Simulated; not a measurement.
```cif
data_structure
_symmetry_space_group_name_H-M 'P 1'
_symmetry_Int_Tables_number 1
_cell_length_a 3.8655
_cell_length_b 3.8655
_cell_length_c 20.3091
_cell_angle_alpha 90.000
_cell_angle_beta 90.000
_cell_angle_gamma 120.000
_cell_volume 262.81
loop_
_atom_site_label
_atom_site_type_symbol
_atom_site_fract_x
_atom_site_fract_y
_atom_site_fract_z
_atom_site_occupancy
Hf1 Hf 0.00000 0.00000 0.28827 1
Te1 Te 0.33333 0.66667 0.37940 1
Te2 Te 0.33333 0.66667 0.19696 1
N1 N 0.66667 0.33333 0.53255 1
N2 N 0.66667 0.33333 0.58684 1
```

A point of a scan over the structure, not its minimum; PAW files of the earlier set (soft_1).

Level of theory: DFT PBE+D3(BJ), scalar-relativistic, plane waves, PAW.

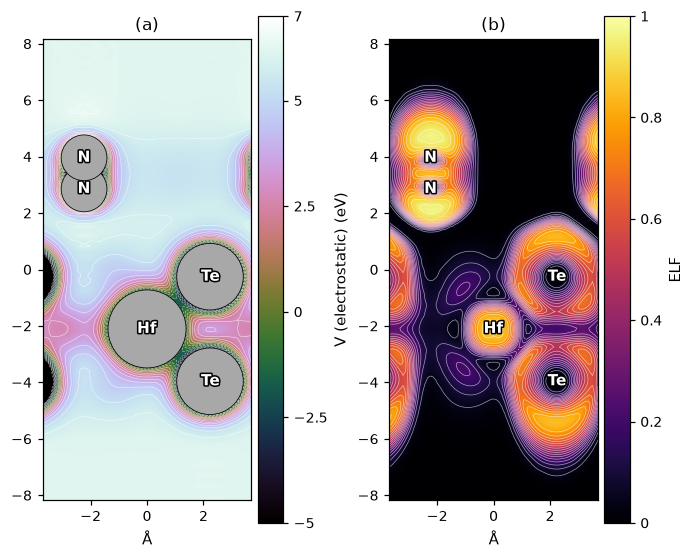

HfTe2N2 (slab). (a) electrostatic potential energy of an electron; (b) ELF on the (110) plane of the calculation cell, a cut from vacuum to vacuum. Grey discs cover the atomic cores in the potential map.

Core electrons are frozen (PAW), and the valence fields are smoothed inside the atomic spheres.

Question: What does the map show?

Answer: Atoms in the plane: Hf, Te and N. N–N (1.10 Å): the ELF peaks at about 0.85 between the atoms (inside overlapping PAW spheres, so only a guide) (a multiple bond). Hf–Te (2.90 Å): the ELF peaks at about 0.70 in the valence shell of Te, 1.3 Å from its nucleus, and is about 0.60 at the midpoint. The ELF also peaks beside N, away from the bonds: lone-pair regions. The features right at Hf lie inside the PAW spheres, where the map follows smoothed inner orbitals and isn't to be read closely. Outside the cores the potential energy rises away from the atoms and is highest in the vacuum; its zero is arbitrary.

Time and hardware: the PBE+D3(BJ) relaxation behind this (5 atoms in its input) took 90 s of wall time on one thread of Intel Xeon 6975P-C (Granite Rapids), with a peak memory of 0.56 GiB. Launch command: `dft run input.yaml --threads 1 --pin off --max-ram 3072MiB --backend cpu --events-out ev --progress --plain --runs-dir out`. The host was shared, and the program was a development build.
